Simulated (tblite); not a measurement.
# Geometry relaxation of C₅H₆AlF

- system: C₅H₆AlF, SMILES C=[C](C#CC)[AlH][F]
- method: GFN2-xTB geometry optimisation, gas phase (tblite 0.8.0)

It belongs to a series of runs on one base structure; here: H on C replaced by propynyl.

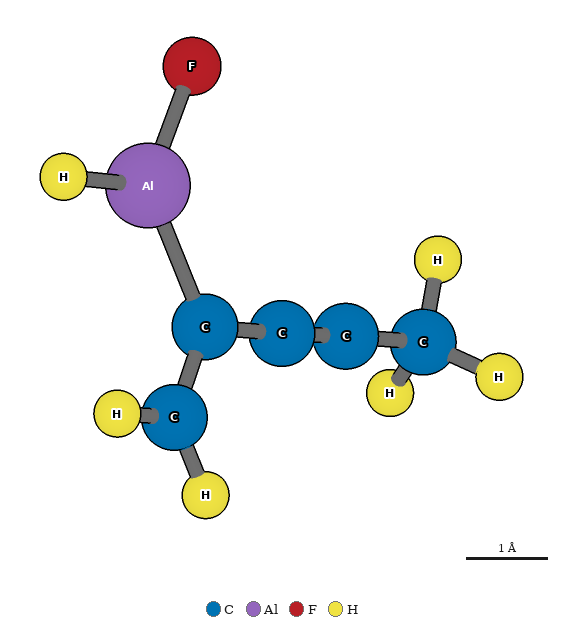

The structure as given in the input (ball-and-stick view, seen at a tilt). Sticks mark near contacts.

Key numbers:

```json
{"quantity": "outcome", "value": "converged"}
{"quantity": "total energy", "value": "−532.1227 eV"}
{"quantity": "hardware", "value": "1 CPU thread, shared host"}
{"quantity": "peak memory", "value": "0.18 GiB"}
```

The input:
```
{"job": {"kind": "relax", "xc": "GFN2-xTB", "basis": "xTB"}, "charge": 0, "multiplicity": 1}
C     -0.556100    -1.845300     1.246500
C     -0.794300    -0.720200     0.551800
C      0.310700    -0.007800    -0.034200
C      1.214500     0.608300    -0.548900
C      2.322300     1.333500    -1.143200
Al    -2.622400    -0.018800     0.339700
F     -2.889400     1.500300    -0.595400
H     -1.375900    -2.384400     1.705000
H      0.445400    -2.232200     1.367900
H      1.925200     2.227400    -1.673000
H      3.031400     1.653300    -0.363000
H      2.843300     0.676000    -1.874400
H     -3.859000    -0.789500     1.003400
```

The first line tells a small driver script what to run in tblite; the rest is the geometry in Å.

Launch command:
```bash
OMP_NUM_THREADS=1 python <driver script> task.json out
```

What the program printed:
```
step      E/eV     max force
  0    -531.80556    2.415
  1    -531.95982    1.731
  2    -532.00562    2.466
  3    -532.04209    2.085
  4    -532.06102    0.755
  5    -532.07706    0.376
  6    -532.08842    0.464
  7    -532.09577    0.275
  8    -532.09828    0.127
  9    -532.10015    0.140
 10    -532.10168    0.134
 11    -532.10278    0.107
 12    -532.10362    0.102
 13    -532.10451    0.096
 14    -532.10558    0.099
 15    -532.10658    0.102
 16    -532.10732    0.086
 17    -532.10779    0.055
 18    -532.10815    0.075
 19    -532.10860    0.085
 20    -532.10915    0.080
 21    -532.10968    0.075
 22    -532.11009    0.079
 23    -532.11043    0.089
 24    -532.11085    0.092
 25    -532.11156    0.108
 26    -532.11272    0.125
 27    -532.11427    0.110
 28    -532.11579    0.107
 29    -532.11689    0.070
 30    -532.11749    0.076
 31    -532.11784    0.057
 32    -532.11811    0.038
 33    -532.11824    0.022
 34    -532.11830    0.024
 35    -532.11835    0.021
 36    -532.11844    0.031
 37    -532.11857    0.041
 38    -532.11874    0.041
 39    -532.11887    0.028
 40    -532.11894    0.022
 41    -532.11897    0.018
 42    -532.11902    0.025
 43    -532.11911    0.041
 44    -532.11927    0.053
 45    -532.11950    0.052
 46    -532.11977    0.045
 47    -532.12003    0.049
 48    -532.12032    0.046
 49    -532.12065    0.057
 50    -532.12095    0.050
 51    -532.12118    0.040
 52    -532.12134    0.040
 53    -532.12148    0.034
 54    -532.12165    0.041
 55    -532.12182    0.045
 56    -532.12193    0.024
 57    -532.12201    0.027
 58    -532.12210    0.042
 59    -532.12227    0.054
 60    -532.12249    0.052
 61    -532.12265    0.030
 62    -532.12271    0.015
 63    -532.12272    0.010
 64    -532.12273    0.008
```

Trajectory as extended XYZ (Å, eV, eV/Å), 8 of the 65 frames kept, from step=0 to step=64:
```
13
Properties=species:S:1:pos:R:3:forces:R:3 step=0 energy=-531.80556
C    -0.5561   -1.8453    1.2465   -0.2420   0.1890  -0.0750
C    -0.7943   -0.7202    0.5518    0.9970   0.1530  -0.1870
C     0.3107   -0.0078   -0.0342   -0.3910  -0.1010   0.0600
C     1.2145    0.6083   -0.5489   -0.0720  -0.0660   0.1120
C     2.3223    1.3335   -1.1432   -0.0630   0.0630  -0.3680
Al   -2.6224   -0.0188    0.3397   -0.8590   1.7010  -0.9540
F    -2.8894    1.5003   -0.5954    0.2400  -2.0410   1.2680
H    -1.3759   -2.3844    1.7050    0.1140  -0.0110  -0.0340
H     0.4454   -2.2322    1.3679   -0.0630  -0.0960   0.0760
H     1.9252    2.2274   -1.6730    0.3390  -0.5280   0.3040
H     3.0314    1.6533   -0.3630   -0.2460  -0.1220  -0.3250
H     2.8433    0.6760   -1.8744   -0.2680   0.4620   0.4560
H    -3.8590   -0.7895    1.0034    0.5140   0.3970  -0.3320
13
Properties=species:S:1:pos:R:3:forces:R:3 step=9 energy=-532.10015
C    -0.5639   -1.8297    1.2400    0.0100  -0.0360   0.0220
C    -0.7772   -0.7041    0.5446    0.1210  -0.0660   0.0270
C     0.2968    0.0004   -0.0440    0.0360   0.0240  -0.0140
C     1.2100    0.6081   -0.5443    0.0280   0.0450  -0.0380
C     2.3084    1.3297   -1.1446    0.0210   0.0240  -0.0250
Al   -2.6095    0.0001    0.3297    0.0020   0.1010  -0.0610
F    -2.9024    1.3831   -0.5198   -0.0660  -0.0450   0.0360
H    -1.3776   -2.3732    1.6938   -0.0940   0.0210  -0.0030
H     0.4249   -2.2420    1.3777    0.0340  -0.0430   0.0240
H     1.9389    2.2123   -1.6664   -0.0010   0.0010   0.0000
H     3.0158    1.6443   -0.3767   -0.0130  -0.0050   0.0140
H     2.8320    0.6920   -1.8577   -0.0170  -0.0100   0.0060
H    -3.8006   -0.7205    0.9499   -0.0600  -0.0090   0.0120
13
Properties=species:S:1:pos:R:3:forces:R:3 step=18 energy=-532.10815
C    -0.5611   -1.8407    1.2467   -0.0450  -0.0110   0.0140
C    -0.7508   -0.7126    0.5483    0.0200   0.0070  -0.0050
C     0.3240   -0.0096   -0.0386    0.0080   0.0110  -0.0090
C     1.2108    0.6227   -0.5558    0.0360   0.0200  -0.0140
C     2.3125    1.3407   -1.1529    0.0140   0.0080  -0.0080
Al   -2.5931    0.0007    0.3288   -0.0130   0.0170  -0.0120
F    -2.9530    1.3748   -0.5084    0.0070  -0.0210   0.0140
H    -1.4036   -2.3542    1.6834   -0.0570  -0.0380   0.0310
H     0.4132   -2.2826    1.4056   -0.0170   0.0160  -0.0090
H     1.9508    2.2257   -1.6764    0.0050  -0.0120   0.0060
H     3.0155    1.6481   -0.3777    0.0020   0.0090  -0.0170
H     2.8328    0.6950   -1.8615    0.0030   0.0210  -0.0020
H    -3.8025   -0.7075    0.9406    0.0350  -0.0250   0.0120
13
Properties=species:S:1:pos:R:3:forces:R:3 step=27 energy=-532.11427
C    -0.6053   -1.8405    1.2528   -0.0020   0.0410  -0.0310
C    -0.7331   -0.7088    0.5446    0.0920   0.0450  -0.0360
C     0.3649   -0.0278   -0.0300    0.0040   0.0320  -0.0250
C     1.2362    0.6211   -0.5570    0.0400   0.0330  -0.0190
C     2.3263    1.3570   -1.1650   -0.0220  -0.0400   0.0220
Al   -2.5776   -0.0047    0.3302    0.0580   0.0510  -0.0430
F    -2.9871    1.3633   -0.4960    0.0060  -0.0400   0.0260
H    -1.4836   -2.3179    1.6696    0.0540   0.0130  -0.0150
H     0.3511   -2.3142    1.4332   -0.0730  -0.0160   0.0220
H     1.9521    2.2408   -1.6871   -0.0030  -0.0920   0.0600
H     3.0360    1.6735   -0.3974   -0.0490  -0.0110  -0.0320
H     2.8516    0.7199   -1.8800   -0.0380   0.0320   0.0300
H    -3.7358   -0.7610    0.9644   -0.0680  -0.0480   0.0400
13
Properties=species:S:1:pos:R:3:forces:R:3 step=37 energy=-532.11857
C    -0.6316   -1.8271    1.2473    0.0000   0.0060  -0.0040
C    -0.7127   -0.6951    0.5345    0.0220   0.0040  -0.0060
C     0.3943   -0.0309   -0.0311    0.0060   0.0110  -0.0080
C     1.2654    0.6178   -0.5568    0.0110   0.0030  -0.0050
C     2.3407    1.3634   -1.1712   -0.0090  -0.0140   0.0090
Al   -2.5656   -0.0150    0.3346   -0.0180  -0.0180   0.0160
F    -3.0132    1.3451   -0.4801   -0.0180   0.0090  -0.0040
H    -1.5354   -2.2705    1.6456   -0.0090  -0.0040   0.0040
H     0.2949   -2.3420    1.4581    0.0070   0.0100  -0.0070
H     1.9410    2.2388   -1.6851    0.0280  -0.0260   0.0150
H     3.0500    1.6904   -0.4092   -0.0120  -0.0060  -0.0290
H     2.8645    0.7351   -1.8933   -0.0050   0.0240   0.0200
H    -3.6966   -0.8095    0.9889   -0.0010   0.0000  -0.0010
13
Properties=species:S:1:pos:R:3:forces:R:3 step=46 energy=-532.11977
C    -0.6358   -1.8116    1.2369    0.0050   0.0050   0.0100
C    -0.7179   -0.6793    0.5238    0.0130  -0.0030   0.0050
C     0.3950   -0.0225   -0.0387   -0.0170   0.0240  -0.0090
C     1.2794    0.6135   -0.5573    0.0160  -0.0030   0.0030
C     2.3587    1.3548   -1.1686   -0.0130   0.0210  -0.0070
Al   -2.5832   -0.0229    0.3470   -0.0040   0.0120  -0.0370
F    -3.0653    1.3293   -0.4635   -0.0080  -0.0060   0.0140
H    -1.5397   -2.2554    1.6368    0.0200  -0.0040   0.0000
H     0.2948   -2.3204    1.4466   -0.0240  -0.0090  -0.0010
H     1.9600    2.2303   -1.6801   -0.0030   0.0190  -0.0280
H     3.0667    1.6889   -0.4094    0.0040  -0.0450   0.0020
H     2.8823    0.7311   -1.8941    0.0020  -0.0020   0.0350
H    -3.6995   -0.8354    1.0030    0.0080  -0.0080   0.0130
13
Properties=species:S:1:pos:R:3:forces:R:3 step=55 energy=-532.12182
C    -0.6375   -1.7810    1.2198   -0.0010  -0.0020  -0.0020
C    -0.7305   -0.6494    0.5060    0.0120  -0.0120   0.0040
C     0.3816    0.0082   -0.0563   -0.0030  -0.0040   0.0010
C     1.2921    0.6168   -0.5615    0.0020   0.0130  -0.0130
C     2.3860    1.3430   -1.1643   -0.0010   0.0080  -0.0050
Al   -2.6124   -0.0336    0.3498   -0.0070   0.0270  -0.0010
F    -3.1711    1.3081   -0.4315    0.0200  -0.0370   0.0160
H    -1.5356   -2.2331    1.6242    0.0070   0.0080  -0.0080
H     0.2961   -2.2866    1.4241   -0.0200   0.0110  -0.0010
H     2.0039    2.2225   -1.6825    0.0180   0.0140  -0.0080
H     3.0928    1.6624   -0.3981   -0.0050  -0.0060   0.0050
H     2.9101    0.7103   -1.8812   -0.0100  -0.0110   0.0100
H    -3.6800   -0.8870    1.0336   -0.0110  -0.0080   0.0020
13
Properties=species:S:1:pos:R:3:forces:R:3 step=64 energy=-532.12273
C    -0.6390   -1.7671    1.2103    0.0000   0.0010   0.0040
C    -0.7350   -0.6355    0.4969    0.0030   0.0000   0.0040
C     0.3750    0.0246   -0.0662    0.0010  -0.0050  -0.0010
C     1.2855    0.6331   -0.5718    0.0000   0.0070   0.0010
C     2.3976    1.3403   -1.1639    0.0000   0.0000   0.0000
Al   -2.6255   -0.0438    0.3607   -0.0030   0.0050  -0.0050
F    -3.2057    1.2898   -0.4158    0.0020  -0.0070   0.0040
H    -1.5368   -2.2190    1.6155    0.0000   0.0000  -0.0040
H     0.2941   -2.2718    1.4158   -0.0020   0.0020  -0.0030
H     2.0439    2.2271   -1.6898   -0.0020  -0.0030  -0.0020
H     3.1005    1.6462   -0.3885    0.0000  -0.0050   0.0000
H     2.9167    0.6924   -1.8709    0.0020   0.0030   0.0010
H    -3.6757   -0.9158    1.0501   -0.0010   0.0010   0.0000
```

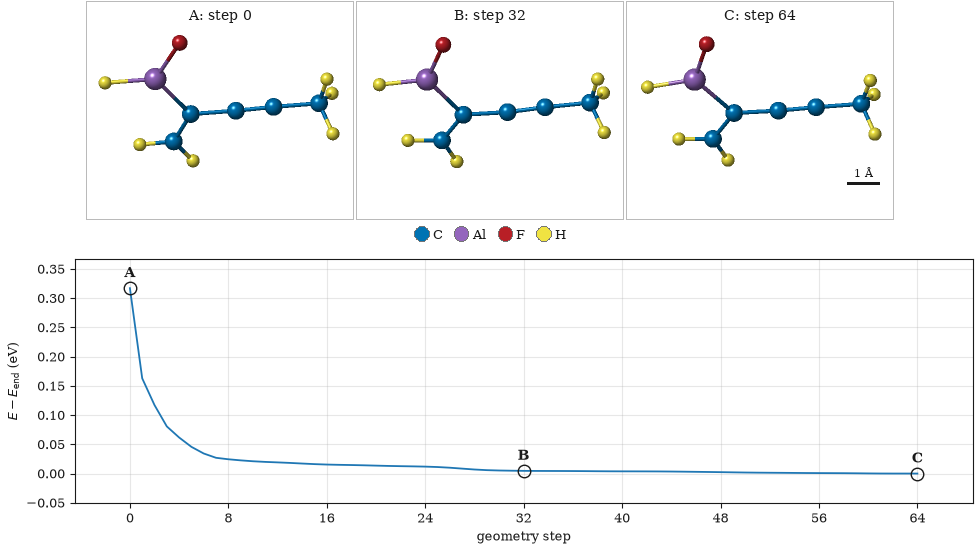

Frames of the relaxation (ball-and-stick view, seen at a tilt) above the curves, on which the letters mark them (steps are counted from 0).

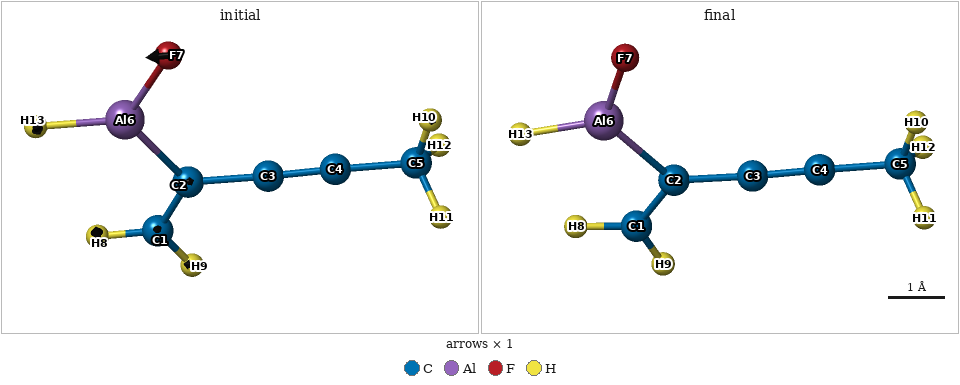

Before (left) and after (right) the relaxation, at one scale (ball-and-stick view, seen at a tilt). The black arrows give the displacements, at true length. The largest move after the best rigid fit is that of F7, 0.42 Å. Largest moves by element: F 0.42 Å, H 0.25 Å, C 0.12 Å, Al 0.03 Å. Among the contacts that change: Al6–F7 1.804 → 1.649 Å, Al6–H13 1.601 → 1.529 Å, C2–C3 1.439 → 1.409 Å, C5–H10 1.112 → 1.090 Å. Among the angles that change: C1–C2–Al6 121.2° → 110.9°, C2–Al6–F7 119.5° → 127.5°, C3–C2–Al6 119.5° → 125.7°. After 64 geometry steps the energy has fallen by 0.317 eV. The largest force component goes from 2 to 0.007 eV/Å. (Atoms are counted from 1 in the order of the input.)

Time and hardware: the GFN2-xTB geometry optimisation behind this (13 atoms in its input) took 0.48 s on one thread of Intel Xeon at 2.7 GHz. The machine was shared with other jobs, which can slow a run.
